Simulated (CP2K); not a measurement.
**GeBr2 (SMILES [Br][Ge][Br]) at AM1**

Aim: the energy difference between two shapes of GeBr2 at AM1, from 2 runs. 

The calculation is run with CP2K 2026.2.

1 further run of the same task is left out (set aside as unsound or not needed).

**1. The system as given**

GeBr2 has 3 atoms, charge 0, and is taken as a singlet. SMILES: `[Br][Ge][Br]`. Geometry: a GFN2-xTB relaxation, a rough one for these elements and not checked as a minimum.

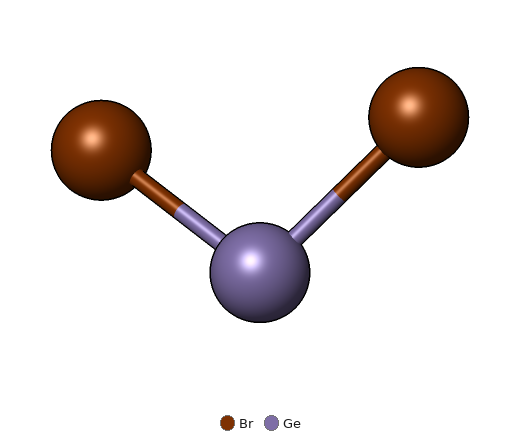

The structure, seen from a chosen angle (bromine brown, germanium purple).

**2. Energy and forces at AM1**

Contents of molecule.xyz:

```xyz
3

Br    -0.282970     1.819100    -0.419620
Ge    -0.904440    -0.361520     0.240610
Br     1.187410    -1.457580     0.179010
```

Contents of cp2k_ase.py:

```python
import numpy as np
from ase.io import read
from ase.calculators.cp2k import CP2K

atoms = read("molecule.xyz")
atoms.set_cell([12.1, 13.3, 10.7])
atoms.center()
inp = """
&FORCE_EVAL
   METHOD Quickstep
   &DFT
      &QS
         METHOD AM1
         EPS_DEFAULT 1.0E-10
         &SE
            &COULOMB
               CUTOFF [angstrom] 50
               RC_RANGE [angstrom] 0
            &END COULOMB
            &EXCHANGE
               CUTOFF [angstrom] 50
               RC_RANGE [angstrom] 0
            &END EXCHANGE
         &END SE
      &END QS
      &POISSON
         PERIODIC NONE
         POISSON_SOLVER ANALYTIC
      &END POISSON
      &SCF
         SCF_GUESS ATOMIC
         EPS_SCF 1.0E-06
         MAX_SCF 80
         ADDED_MOS 4
         &DIAGONALIZATION
            ALGORITHM STANDARD
         &END DIAGONALIZATION
         &MIXING
            METHOD DIRECT_P_MIXING
            ALPHA 0.4
         &END MIXING
      &END SCF
      &PRINT
         &MOMENTS
            PERIODIC F
            REFERENCE COM
            MAX_MOMENT 1
         &END MOMENTS
         &MO ON
            ENERGIES T
            OCCUPATION_NUMBERS T
            NDIGITS 6
            &EACH
               QS_SCF 0
            &END EACH
            ADD_LAST NUMERIC
         &END MO
         &HIRSHFELD OFF
         &END HIRSHFELD
      &END PRINT
   &END DFT
   &SUBSYS
   &END SUBSYS
&END FORCE_EVAL
"""
cp2k = CP2K(command="cp2k.psmp -s", label="mol", inp=inp, basis_set=None, basis_set_file=None, potential_file=None, pseudo_potential=None, xc=None, cutoff=None, max_scf=None, charge=None, uks=False,
            force_eval_method=None, print_level="LOW", poisson_solver=None, stress_tensor=False)
atoms.calc = cp2k
e = atoms.get_potential_energy()
f = atoms.get_forces()
print(f"energy = {e:.6f} eV")
print("forces (eV/angstrom):")
for s, v in zip(atoms.get_chemical_symbols(), f):
    print(f"{s:2s} {v[0]:10.5f} {v[1]:10.5f} {v[2]:10.5f}")
```

Run with:

```
$ OMP_NUM_THREADS=1 python cp2k_ase.py
```

The program printed:

```text
energy = -789.103600 eV
forces (eV/angstrom):
Br   -0.57193   -1.33859    0.43645
Ge    1.99334    0.79235   -0.52916
Br   -1.42141    0.54625    0.09270
```

mol.out:

```text
CP2K| version string:                                       CP2K version 2026.2
 CP2K| Input file name                                                   mol.inp

 GLOBAL| Basis set file name                                           BASIS_SET
 GLOBAL| Potential file name                                           POTENTIAL
 GLOBAL| Coordinate file name                                      __STD_INPUT__
 GLOBAL| Method name                                                        CP2K
 GLOBAL| Project name                                                        mol
 GLOBAL| Run type                                                   ENERGY_FORCE
 GLOBAL| FFT library                                                       FFTW3
 GLOBAL| Diagonalization library                                       ScaLAPACK
 GLOBAL| Global print level                                                  LOW
 GLOBAL| Total number of message passing processes                             1
 GLOBAL| Number of threads for this process                                    1
 GLOBAL| CPU model name                          Intel(R) Xeon(R) Platinum 8488C

 GENERATE|  Preliminary Number of Bonds generated:                             0
 GENERATE|  Achieved consistency in connectivity generation.

[... 3 lines left out ...]
 *** WARNING in qs_kind_types.F:2264 :: Information provided in the input ***
[... 17 lines left out ...]
 *** warning.                                                              ***
[... 62 lines left out ...]
  *** SCF run converged in    20 steps ***
[... 9 lines left out ...]
  Heat of formation [kcal/mol]:                                 9.99669960901163
[... 14 lines left out ...]
 SE_DIPOLE| Moment [a.u.]           0.21680464       0.08611640      -0.05753762
[... 1 line left out ...]
 SE_DIPOLE| Derivative [a.u.]       0.00000000       0.00000000       0.00000000
[... 27 lines left out ...]
 -------------------------------------------------------------------------------
```

Wall time 1.6 s (1 thread of Intel Xeon Platinum 8488C (Sapphire Rapids), shared host); peak memory 0.18 GiB.

**3. The distorted shape, same level**

Contents of molecule.xyz:

```xyz
3

Br    -0.339640     1.921143    -0.482514
Ge    -0.814824    -0.391662     0.183297
Br     1.091118    -1.472798     0.089189
```

Contents of calc.py:

```python
import numpy as np
from ase.io import read
from ase.calculators.cp2k import CP2K

atoms = read("molecule.xyz")
atoms.set_cell([11.9, 13.4, 10.7])
atoms.center()
cp2k_input = """
&FORCE_EVAL
    METHOD Quickstep
    &DFT
        # Quickstep
        &QS
            METHOD AM1
            EPS_DEFAULT 1.0E-10
            &SE
                &COULOMB
                    CUTOFF [angstrom] 50
                    RC_RANGE [angstrom] 0
                &END COULOMB
                &EXCHANGE
                    CUTOFF [angstrom] 50
                    RC_RANGE [angstrom] 0
                &END EXCHANGE
            &END SE
        &END QS
        # no periodic images
        &POISSON
            PERIODIC NONE
            POISSON_SOLVER ANALYTIC
        &END POISSON
        # self-consistent field
        &SCF
            SCF_GUESS ATOMIC
            EPS_SCF 1.0E-06
            MAX_SCF 80
            ADDED_MOS 4
            &DIAGONALIZATION
                ALGORITHM STANDARD
            &END DIAGONALIZATION
            &MIXING
                METHOD DIRECT_P_MIXING
                ALPHA 0.4
            &END MIXING
        &END SCF
        # extra output
        &PRINT
            &MOMENTS
                PERIODIC F
                REFERENCE COM
                MAX_MOMENT 1
            &END MOMENTS
            &MO ON
                ENERGIES T
                OCCUPATION_NUMBERS T
                NDIGITS 6
                &EACH
                    QS_SCF 0
                &END EACH
                ADD_LAST NUMERIC
            &END MO
            &HIRSHFELD OFF
            &END HIRSHFELD
        &END PRINT
    &END DFT
    &SUBSYS
    &END SUBSYS
&END FORCE_EVAL
"""
calc = CP2K(command="cp2k.psmp -s", label="gas", inp=cp2k_input, basis_set=None, basis_set_file=None, potential_file=None, pseudo_potential=None, xc=None, cutoff=None, max_scf=None, charge=None, uks=False,
            force_eval_method=None, print_level="LOW", poisson_solver=None, stress_tensor=False)
atoms.calc = calc
e = atoms.get_potential_energy()
f = atoms.get_forces()
print(f"energy = {e:.6f} eV")
print("forces (eV/angstrom):")
for s, v in zip(atoms.get_chemical_symbols(), f):
    print(f"{s:2s} {v[0]:10.5f} {v[1]:10.5f} {v[2]:10.5f}")
```

Run with:

```
$ OMP_NUM_THREADS=1 python calc.py
```

The program printed:

```text
energy = -789.090418 eV
forces (eV/angstrom):
Br   -0.51467   -1.96871    0.58774
Ge    0.29268    2.22834   -0.61004
Br    0.22199   -0.25963    0.02230
```

gas.out:

```text
CP2K| version string:                                       CP2K version 2026.2
 CP2K| Input file name                                                   gas.inp

 GLOBAL| Basis set file name                                           BASIS_SET
 GLOBAL| Potential file name                                           POTENTIAL
 GLOBAL| Coordinate file name                                      __STD_INPUT__
 GLOBAL| Method name                                                        CP2K
 GLOBAL| Project name                                                        gas
 GLOBAL| Run type                                                   ENERGY_FORCE
 GLOBAL| FFT library                                                       FFTW3
 GLOBAL| Diagonalization library                                       ScaLAPACK
 GLOBAL| Global print level                                                  LOW
 GLOBAL| Total number of message passing processes                             1
 GLOBAL| Number of threads for this process                                    1
 GLOBAL| CPU model name                          Intel(R) Xeon(R) Platinum 8488C

 GENERATE|  Preliminary Number of Bonds generated:                             0
 GENERATE|  Achieved consistency in connectivity generation.

[... 3 lines left out ...]
 *** WARNING in qs_kind_types.F:2264 :: Information provided in the input ***
[... 17 lines left out ...]
 *** warning.                                                              ***
[... 69 lines left out ...]
  *** SCF run converged in    24 steps ***
[... 9 lines left out ...]
  Heat of formation [kcal/mol]:                                10.30068356346240
[... 14 lines left out ...]
 SE_DIPOLE| Moment [a.u.]          -0.08561386       0.16503419      -0.02474415
[... 1 line left out ...]
 SE_DIPOLE| Derivative [a.u.]       0.00000000       0.00000000       0.00000000
[... 27 lines left out ...]
 -------------------------------------------------------------------------------
```

Run time: 1.6 s. Hardware: 1 thread of Intel Xeon Platinum 8488C (Sapphire Rapids), shared host; peak memory 0.18 GiB.

**4. Results**

At AM1:

```
                              quantity          value
             first shape: total energy   -28.99902 Eh
            first shape: dipole moment         0.61 D
              first shape: HOMO energy       -9.50 eV
              first shape: LUMO energy       -3.25 eV
            first shape: HOMO–LUMO gap        6.25 eV
        first shape: heat of formation  10.0 kcal/mol
         distorted shape: total energy   -28.99854 Eh
        distorted shape: dipole moment         0.48 D
          distorted shape: HOMO energy       -9.41 eV
          distorted shape: LUMO energy       -3.29 eV
        distorted shape: HOMO–LUMO gap        6.12 eV
    distorted shape: heat of formation  10.3 kcal/mol
energy change with the atoms displaced       0.013 eV
```

With the atoms displaced the energy rises by 0.01 eV (1.3 kJ/mol). The first shape isn't relaxed at this level, so the change isn't measured from a minimum.
